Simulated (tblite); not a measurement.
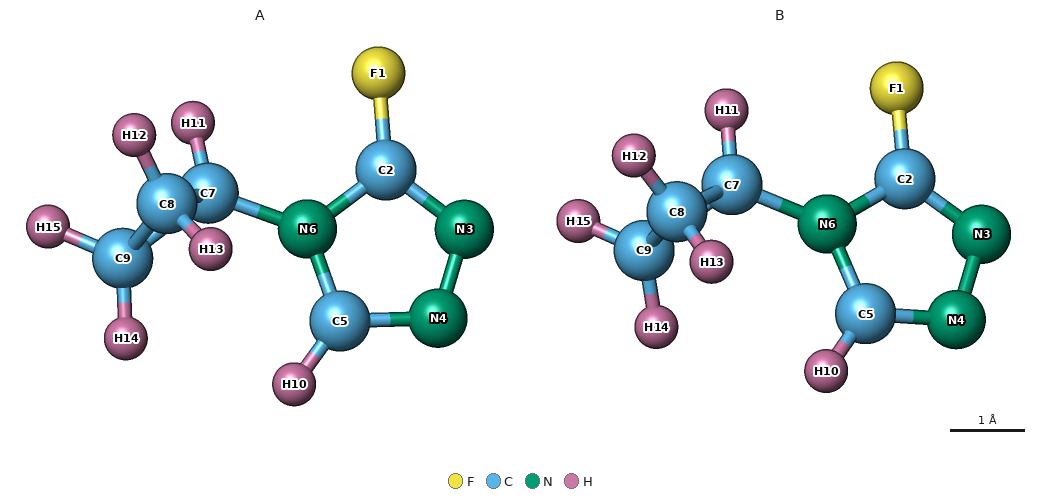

Two geometries of C5H6FN3, drawn at one scale. One is the start of a relaxation, the other its converged end. Style: ball-and-stick. Shown at a tilt.

Level of theory: GFN2-xTB geometry optimisation, gas phase in tblite 0.8.0. 

**Which one is relaxed?**

Structure B is the relaxed one. H10 moves most after the best rigid fit: 0.50 Å. By element the largest moves are H 0.50 Å, F 0.48 Å, N 0.34 Å, C 0.28 Å. Among the contacts that change: C9–H15 1.137 → 1.079 Å, N4–C5 1.348 → 1.297 Å, N3–N4 1.294 → 1.344 Å, C2–N3 1.340 → 1.292 Å. Among the angles between lasting bonds that change: N6–C7–C8 110.5° → 119.6°, C8–C9–H15 110.2° → 118.8°, N3–C2–N6 105.1° → 112.4°. Groups turn about N6–C7 by about 25°. After 79 geometry steps the energy has fallen by 15.6 kcal/mol.

The GFN2-xTB geometry optimisation behind this (15 atoms in its input) needed 0.44 s of wall time on one thread of Arm Neoverse V1, with a peak memory of 0.18 GiB. The host was shared with other jobs, which can slow a run.
